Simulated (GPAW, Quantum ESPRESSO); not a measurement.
## Core-hole calculation of the O K edge in PbO2 (Fm-3m)

Aim: the O K edge of PbO2 (Fm-3m) by two routes, a Lanczos recursion (XSpectra) and a sum over empty bands (GPAW), to see which features are robust.

Method: core-hole supercells, plane-wave PAW LDA, without spin-orbit coupling (first program; GPAW 26.7.0 follows as the second), in Quantum ESPRESSO 7.5.

## (1) Starting point

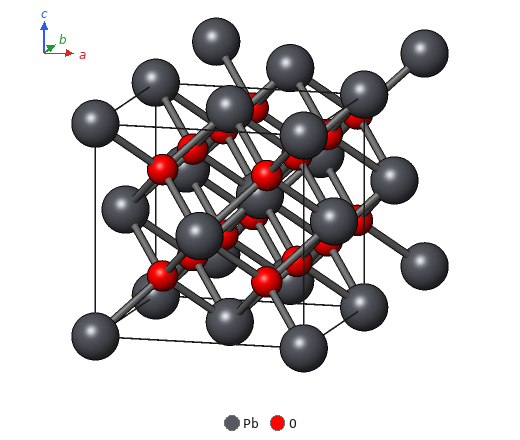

Start, viewed slightly off an axis; lead dark grey, oxygen red. 1×2×1 cells are drawn. This picture shows the conventional cell, with its axes. Some periodic images of atoms are drawn too.

## (2) Ground state of the crystal (Quantum ESPRESSO)

A plain self-consistent run shows whether there is a gap, which decides the set-up of the core-hole run.

The PAW data sets are made with ld1.x, with reconstruction data.

File scf.in:

```
&control
   calculation='scf', prefix='x', pseudo_dir='../pp', outdir='tmp', tprnfor=.true.
/
&system
   ibrav=0, nat=3, ntyp=3, nbnd=17
   ecutwfc=50, ecutrho=360
   occupations='smearing', smearing='mv', degauss=0.015
/
&electrons
   conv_thr=3.0e-08, electron_maxstep=120
   mixing_beta=0.5
/
ATOMIC_SPECIES
Pb 1.0 Pb.lda-dn-kjpaw.UPF
O3 1.0 O.lda-n-kjpaw.UPF
O 1.0 O.lda-n-kjpaw.UPF
CELL_PARAMETERS angstrom
  0.00000000 2.70199200 2.70199200
  2.70199200 0.00000000 2.70199200
  2.70199200 2.70199200 0.00000000
ATOMIC_POSITIONS crystal
Pb   0.00000000 0.00000000 0.00000000
O3   0.75000000 0.75000000 0.75000000
O    0.25000000 0.25000000 0.25000000
K_POINTS automatic
9 9 9 0 0 0
```

Run with:

```bash
OMP_NUM_THREADS=1 mpirun --oversubscribe --bind-to none -np 4 pw.x -nk 4 -in scf.in > scf.out
```

The program printed:

```text
     [... banner and references ...]
using ibrav=0 with symmetry is DISCOURAGED, use correct ibrav instead

     G-vector sticks info
     --------------------

     Using Slab Decomposition

     bravais-lattice index     =            0
     lattice parameter (alat)  =       7.2210  a.u.
     unit-cell volume          =     266.2434 (a.u.)^3
     number of atoms/cell      =            3
     number of atomic types    =            3
     number of electrons       =        26.00
     number of Kohn-Sham states=           17
     kinetic-energy cutoff     =      50.0000  Ry
     charge density cutoff     =     360.0000  Ry
     scf convergence threshold =      3.0E-08
     mixing beta               =       0.5000
     number of iterations used =            8  plain     mixing
     Exchange-correlation= SLA  PZ   NOGX NOGC
                           (   1   1   0   0   0   0   0)

     celldm(1)=   7.221010  celldm(2)=   0.000000  celldm(3)=   0.000000
     celldm(4)=   0.000000  celldm(5)=   0.000000  celldm(6)=   0.000000

     crystal axes: (cart. coord. in units of alat)
               a(1) = (   0.000000   0.707107   0.707107 )
               a(2) = (   0.707107   0.000000   0.707107 )
               a(3) = (   0.707107   0.707107   0.000000 )

     reciprocal axes: (cart. coord. in units 2 pi/alat)
               b(1) = ( -0.707107  0.707107  0.707107 )
               b(2) = (  0.707107 -0.707107  0.707107 )
               b(3) = (  0.707107  0.707107 -0.707107 )

     PseudoPot. #1 for Pb:     Pseudo is Projector augmented-wave + core cor, Zval = 14.0

     ../pp/O.lda-n-kjpaw.UPF
     Pseudo is Projector augmented-wave + core cor, Zval =  6.0
     Shape of augmentation charge: PSQ
     Using radial grid of 1095 points,  4 beta functions with:
                l(1) =   0
                l(2) =   0
                l(3) =   1
                l(4) =   1
     Q(r) pseudized with 0 coefficients

     ../pp/O.lda-n-kjpaw.UPF
     Pseudo is Projector augmented-wave + core cor, Zval =  6.0
     Shape of augmentation charge: PSQ
     Using radial grid of 1095 points,  4 beta functions with:
                l(1) =   0
                l(2) =   0
                l(3) =   1
                l(4) =   1
     Q(r) pseudized with 0 coefficients

     atomic species   valence    mass     pseudopotential
     Pb               14.00     1.00000     Pb( 1.00)
     O3                6.00     1.00000     O ( 1.00)
     O                 6.00     1.00000     O ( 1.00)

     24 Sym. Ops. (no inversion) found

   Cartesian axes

     site n.     atom                  positions (alat units)
         1        Pb     tau(   1) = (   0.0000000   0.0000000   0.0000000  )
         2        O3     tau(   2) = (   1.0606602   1.0606602   1.0606602  )
         3        O      tau(   3) = (   0.3535534   0.3535534   0.3535534  )

     number of k points=    35  Marzari-Vanderbilt smearing, width (Ry)=  0.0150
                       cart. coord. in units 2pi/alat
        k(    1) = (   0.0000000   0.0000000   0.0000000), wk =   0.0027435
        k(    2) = (   0.0785674   0.0785674  -0.0785674), wk =   0.0219479
        k(    3) = (   0.1571348   0.1571348  -0.1571348), wk =   0.0219479
        k(    4) = (   0.2357023   0.2357023  -0.2357023), wk =   0.0219479
        k(    5) = (   0.3142697   0.3142697  -0.3142697), wk =   0.0219479
[...]
k(   33) = (  -0.0785674  -0.5499719   0.7071068), wk =   0.0658436
        k(   34) = (  -0.0000000  -0.4714045   0.6285394), wk =   0.0658436
        k(   35) = (  -0.0785674  -0.3928371   0.7071068), wk =   0.0658436

     Dense  grid:    30731 G-vectors     FFT dimensions: (  45,  45,  45)

     Smooth grid:    12675 G-vectors     FFT dimensions: (  36,  36,  36)

     Initial potential from superposition of free atoms

     starting charge      25.9982, renormalised to      26.0000
[...]
WARNING: integrated charge=    26.00006376, expected=    26.00000000

     total energy              =    -929.57765495 Ry
     estimated scf accuracy    <       0.01452152 Ry

[...]
WARNING: integrated charge=    26.00004823, expected=    26.00000000

[...]
WARNING: integrated charge=    26.00000287, expected=    26.00000000

[...]
WARNING: integrated charge=    26.00000399, expected=    26.00000000

[...]
total energy              =    -929.57934831 Ry
[...]
iteration # 18     ecut=    50.00 Ry     beta= 0.50
     Davidson diagonalization with overlap
     ethr =  2.10E-09,  avg # of iterations =  1.0

     total energy              =    -929.57934722 Ry
     estimated scf accuracy    <       0.00000206 Ry

     iteration # 19     ecut=    50.00 Ry     beta= 0.50
     Davidson diagonalization with overlap
     ethr =  2.10E-09,  avg # of iterations =  4.0

     total energy              =    -929.57934768 Ry
     estimated scf accuracy    <       0.00000005 Ry

     iteration # 20     ecut=    50.00 Ry     beta= 0.50
     Davidson diagonalization with overlap
     ethr =  1.92E-10,  avg # of iterations =  2.0

     End of self-consistent calculation

          k = 0.0000 0.0000 0.0000 (  1639 PWs)   bands (ev):

    -8.8462  -6.1296  -6.1296  -6.1296  -5.8769  -5.8769  -5.8664   6.6489
     7.4783   7.4783   7.4783   8.2449   8.2449   8.2449  16.2212  16.2212
    16.2212

          k = 0.0786 0.0786-0.0786 (  1573 PWs)   bands (ev):

    -8.7429  -6.6136  -6.1142  -6.1142  -5.8777  -5.8777  -5.3706   5.7250
     7.2483   7.3683   7.3683   8.2257   8.2257   9.2224  15.9563  16.4778
    16.4778

          k = 0.1571 0.1571-0.1571 (  1579 PWs)   bands (ev):

    -8.4824  -7.0701  -6.0815  -6.0815  -5.8736  -5.8736  -4.8909   4.4133
[...]
17.1589

          k = 0.2357 0.2357-0.2357 (  1609 PWs)   bands (ev):

[...]
18.0166

          k = 0.3143 0.3143-0.3143 (  1580 PWs)   bands (ev):

[...]
18.6548

          k = 0.1571 0.0000-0.0000 (  1575 PWs)   bands (ev):

[...]
k =-0.2357-0.3928 0.3928 (  1579 PWs)   bands (ev):

[...]
k =-0.1571-0.3143 0.3143 (  1590 PWs)   bands (ev):

[...]
k =-0.0786-0.2357 0.2357 (  1583 PWs)   bands (ev):

[...]
k =-0.0000-0.1571 0.1571 (  1576 PWs)   bands (ev):

[...]
k =-0.1571-0.4714 0.4714 (  1586 PWs)   bands (ev):

[...]
k = 0.3143 0.1571-0.0000 (  1587 PWs)   bands (ev):

[...]
k = 0.3928 0.2357-0.0786 (  1593 PWs)   bands (ev):

[...]
k = 0.4714 0.1571-0.0000 (  1600 PWs)   bands (ev):

[...]
k =-0.0786-0.5500 0.7071 (  1590 PWs)   bands (ev):

[...]
19.4056

          k =-0.0000-0.4714 0.6285 (  1601 PWs)   bands (ev):

[...]
4.7780   5.8227   7.9410   9.0813   9.3701  11.4777  16.8489  18.2384
    19.0427

          k =-0.0786-0.3928 0.7071 (  1599 PWs)   bands (ev):

    -7.8306  -7.7559  -5.9541  -5.8777  -5.8560  -5.0877  -4.7206   1.3284
     4.6906   6.5250   7.1799   9.0518   9.4057  11.5821  17.2333  18.1935
    18.6462

     the Fermi energy is     9.4007 ev

!    total energy              =    -929.57934769 Ry
     total all-electron energy =    -42040.805049 Ry
     estimated scf accuracy    <          1.4E-09 Ry
     smearing contrib. (-TS)   =       0.00211553 Ry
     internal energy E=F+TS    =    -929.58146322 Ry

     The total energy is F=E-TS. E is the sum of the following terms:
     one-electron contribution =     -30.87725119 Ry
     hartree contribution      =      38.87323446 Ry
     xc contribution           =     -46.81865924 Ry
     ewald contribution        =    -154.39155991 Ry
     one-center paw contrib.   =    -736.36722734 Ry

     convergence has been achieved in  20 iterations

     Forces acting on atoms (cartesian axes, Ry/au):

     atom    1 type  1   force =    -0.00000000    0.00000000    0.00000000
     atom    2 type  2   force =     0.00000000   -0.00000000   -0.00000000
     atom    3 type  3   force =    -0.00000000   -0.00000000   -0.00000000

     Total force =     0.000000     Total SCF correction =     0.000000

     XML data file, charge density, pseudopotentials, collected wavefunctions

=------------------------------------------------------------------------------=
   JOB DONE.
=------------------------------------------------------------------------------=
```

Run time: 9.5 s. Hardware: 4 MPI ranks of Arm Neoverse V2, shared host; peak memory 0.09 GiB.

Absorbing atoms carry a label of their own (element plus a letter or digit), as the spectrum program needs them as separate species.

The mesh shows no gap, so the system is treated as a metal and the core electron is put at the Fermi level (neutral cell).

## (3) Spectrum without a core hole, O atom 2 (Quantum ESPRESSO)

This cheap baseline ignores the attraction of the hole: it shows the absorber's empty states as they are in the ground state.

The absorber has 4 Pb at 2.34 Å (tetrahedral, site symmetry -43m).

File xspectra.in:

```
&input_xspectra
   calculation='xanes_dipole', edge='K'
   prefix='x', outdir='tmp', xiabs=2, xe0=9.4007
   xonly_plot=.false., x_save_file='xanes.sav'
   xniter=3000, xcheck_conv=20, xerror=0.005
   xcoordcrys=.false., xepsilon(1)=1, xepsilon(2)=0, xepsilon(3)=0
/
&plot
   xnepoint=413, xemin=-10, xemax=45, terminator=.true., cut_occ_states=.true.
   xgamma=0.4
/
&pseudos
   filecore='../O.wfc'
/
&cut_occ
   cut_desmooth=0.1, cut_stepl=0.05, cut_stepu=0.05, cut_ierror=1e-5
/
9 9 9 0 0 0
```

Run with:

```bash
OMP_NUM_THREADS=1 mpirun --oversubscribe --bind-to none -np 4 xspectra.x -nk 4 -in xspectra.in > xspectra.out
```

The program printed:

```text
     [... banner and references ...]
Reading input_file

     calculation: xanes_dipole

     xepsilon  [cartesian coordinates]:   1.000000   0.000000   0.000000

     xonly_plot: FALSE
        => complete calculation: Lanczos + spectrum plot

     filecore (core-wavefunction file): ../O.wfc

     main plot parameters:
        cut_occ_states: TRUE
        gamma_mode:  constant
        -> using xgamma [eV]:  0.40
        xemin [eV]: -10.00
        xemax [eV]:  45.00
        xnepoint:  413
        xe0 [eV]:   9.400700 (energy zero read in input file)

[...]
Results of STEP 1 successfully written in x_save_file
     x_save_file name:
     ->  xanes.sav
     x_save_file version:  2

     ... End STEP 1 ...

     ... Begin STEP 2 ...

     The spectrum is calculated using the following parameters:
        xe0 [eV]:    9.4007
        the occupied states are elimintate from the spectrum
        xemin [eV]: -10.00
        xemax [eV]:  45.00
        xnepoint:  413
        constant broadening parameter [eV]:    0.400
        Core level energy [eV]:  -543.1
         (from electron binding energy of neutral atoms in X-ray data booklet)

     Cross-section successfully written in xanes.dat

     ... End STEP 2 ...

                                END JOB XSpectra
```

Run time: 40 s. Hardware: 4 MPI ranks; peak memory 0.1 GiB; 2.6 min of CPU time.

The O K spectrum, O atom 2, no core hole (energy from the energy zero of the input (xe0, at the border of filled and empty states); intensity scaled to a mean of 1 over the first 20 eV; the points at xe0, where the cut of filled states can leave a spike, are interpolated):

```
E (eV)  intensity
  -2.0       0.07
  -0.5       0.24
   1.0       1.00
   2.5       2.20
   4.0       0.26
   5.5       0.31
   7.0       1.22
   8.5       1.73
  10.0       1.94
  11.5       0.49
  13.0       0.36
  14.5       0.45
  16.0       0.66
  17.5       0.91
  19.0       1.41
  20.5       0.87
  22.0       1.22
  23.5       0.52
  25.0       0.42
  26.5       0.51
  28.0       0.46
  29.5       0.40
  31.0       0.85
```

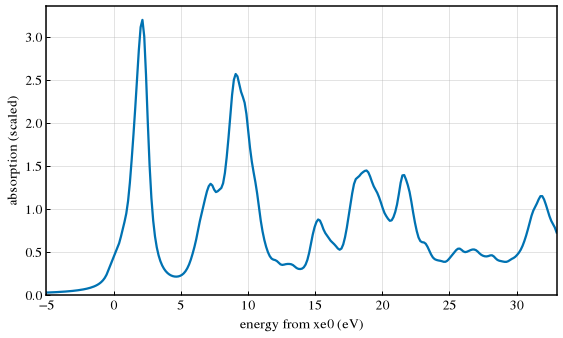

The O K edge, O atom 2, no core hole: main maxima at 2.1, 9.1 and 18.8 eV.

Main maxima below 24 eV (height): 2.1 eV (3.19), 7.2 eV (1.29), 9.1 eV (2.57), 15.2 eV (0.88), 18.8 eV (1.44) and 21.6 eV (1.39). A K edge sees empty p states on the absorber.

## (4) Another broadening

The final state's lifetime shortens with energy, so measured features broaden above the edge; the saved Lanczos coefficients are redrawn with a width that grows.

File xspectra_plot.in:

```
&input_xspectra
   calculation='xanes_dipole', edge='K'
   prefix='x', outdir='tmp', xiabs=2, xe0=9.4007
   xonly_plot=.true., x_save_file='xanes.sav'
   xniter=3000, xcheck_conv=20, xerror=0.005
   xcoordcrys=.false., xepsilon(1)=1, xepsilon(2)=0, xepsilon(3)=0
/
&plot
   xnepoint=413, xemin=-10, xemax=45, terminator=.true., cut_occ_states=.true.
   gamma_mode='variable', gamma_energy(1)=4, gamma_energy(2)=25, gamma_value(1)=0.3, gamma_value(2)=2.5
/
&pseudos
   filecore='../O.wfc'
/
&cut_occ
   cut_desmooth=0.1, cut_stepl=0.05, cut_stepu=0.05, cut_ierror=1e-5
/
9 9 9 0 0 0
```

Run with:

```bash
OMP_NUM_THREADS=1 xspectra.x -in xspectra_plot.in > xspectra_plot.out
```

The program printed:

```text
     [... banner and references ...]
Reading input_file
     -------------------------------------------------------------------------

     calculation: xanes_dipole

     xonly_plot: TRUE
        => only the spectrum plot

     main plot parameters:
        cut_occ_states: TRUE
        gamma_mode:  variable
        -> first, constant up to point ( 4.00, 0.30) [eV]
        -> then, linear up to point (25.00, 2.50) [eV]
        -> finally, constant up to xemax
        xemin [eV]: -10.00
        xemax [eV]:  45.00
        xnepoint:  413
[...]
xemin [eV]: -10.00
        xemax [eV]:  45.00
        xnepoint:  413
        energy-dependent broadening parameter:
         -> first, constant up to point ( 4.00, 0.30) [eV]
         -> then, linear up to point (25.00, 2.50) [eV]
         -> finally, constant up to xemax
        Core level energy [eV]:  -543.1
         (from electron binding energy of neutral atoms in X-ray data booklet)

     Cross-section successfully written in xanes.dat

     -------------------------------------------------------------------------
                                END JOB XSpectra
     -------------------------------------------------------------------------
[key lines of the parts left out:]
Fermi level [eV]:   9.4057
```

It took 6.1 s on 1 MPI rank; peak memory 0.08 GiB.

With a Lorentzian half width 0.3 eV up to 4 eV, rising linearly to 2.5 eV at 25 eV, the maxima are 2.1 eV (3.88), 9.1 eV (1.98) and 18.8 eV (1.02).

## (5) Reference energy of the supercell (Quantum ESPRESSO)

The photon energy needs a difference of total energies, so the cell and mesh of the coming hole run are first run without a hole.

File scf.in:

```
&control
   calculation='scf', prefix='x', pseudo_dir='../pp', outdir='tmp', tprnfor=.true.
/
&system
   ibrav=0, nat=12, ntyp=2, nbnd=64
   ecutwfc=50, ecutrho=360
   occupations='smearing', smearing='mv', degauss=0.015
/
&electrons
   conv_thr=1.2e-07, electron_maxstep=120
   mixing_beta=0.5
/
ATOMIC_SPECIES
Pb 1.0 Pb.lda-dn-kjpaw.UPF
O 1.0 O.lda-n-kjpaw.UPF
CELL_PARAMETERS angstrom
  0.00000000 0.00000000 5.40398400
  5.40398400 0.00000000 0.00000000
  0.00000000 5.40398400 0.00000000
ATOMIC_POSITIONS crystal
Pb   0.00000000 0.00000000 0.00000000
Pb   0.00000000 0.50000000 0.50000000
Pb   0.50000000 0.50000000 0.00000000
Pb   0.50000000 0.00000000 0.50000000
O    0.75000000 0.75000000 0.75000000
O    0.75000000 0.25000000 0.25000000
O    0.25000000 0.25000000 0.75000000
O    0.25000000 0.75000000 0.25000000
O    0.25000000 0.25000000 0.25000000
O    0.25000000 0.75000000 0.75000000
O    0.75000000 0.75000000 0.25000000
O    0.75000000 0.25000000 0.75000000
K_POINTS automatic
5 5 5 0 0 0
```

Run with:

```bash
OMP_NUM_THREADS=1 mpirun --oversubscribe --bind-to none -np 4 pw.x -nk 4 -in scf.in > scf.out
```

The program printed:

```text
     [... banner and references ...]
[banner, memory and clock lines left out]
Found identity + (  0.0000 -0.5000 -0.5000) symmetry
     This is a supercell, fractional translations are disabled
     using ibrav=0 with symmetry is DISCOURAGED, use correct ibrav instead

     G-vector sticks info

     bravais-lattice index     =            0
     lattice parameter (alat)  =      10.2120  a.u.
     unit-cell volume          =    1064.9734 (a.u.)^3
[...]
atom    3 type  1   force =     0.00000000    0.00000000    0.00000000
[...]
atom   11 type  2   force =    -0.00000301    0.00000301   -0.00000301
     atom   12 type  2   force =     0.00000301   -0.00000301   -0.00000301

     Total force =     0.000015     Total SCF correction =     0.000040
     SCF correction compared to forces is large: reduce conv_thr to get better values

     XML data file, charge density, pseudopotentials, collected wavefunctions
[key lines of the parts left out:]
!    total energy              =   -3718.31798767 Ry
the Fermi energy is     9.4433 ev
convergence has been achieved in  14 iterations
```

The job ended after 37 s (4 MPI ranks; peak memory 0.25 GiB).

Reference energy: -2287977.177 eV with the cores included.

(Continued in part 2 of 4.)

[Banner, clock and machine lines of the logs are left out without a mark of their own.]

[Logs are printed without paths, hosts, clocks, repeated set-up lines and the standing remarks that a program may print on its own settings, such as how far it seeks lower states.]

[Hosts, paths, dates, database ids (printed as entryN), source tags and the programs' standing remarks are cut or masked in the printed files.]

[Lists of maxima count a maximum above −3 eV only where it reaches 4 % of the highest in the window and stands out from its surroundings by 2 % of it (1.5 % where it reaches 55 %); shoulders and weaker maxima are passed over, and of the rest the first, up to two pre-edge ones and the few strongest are named.]
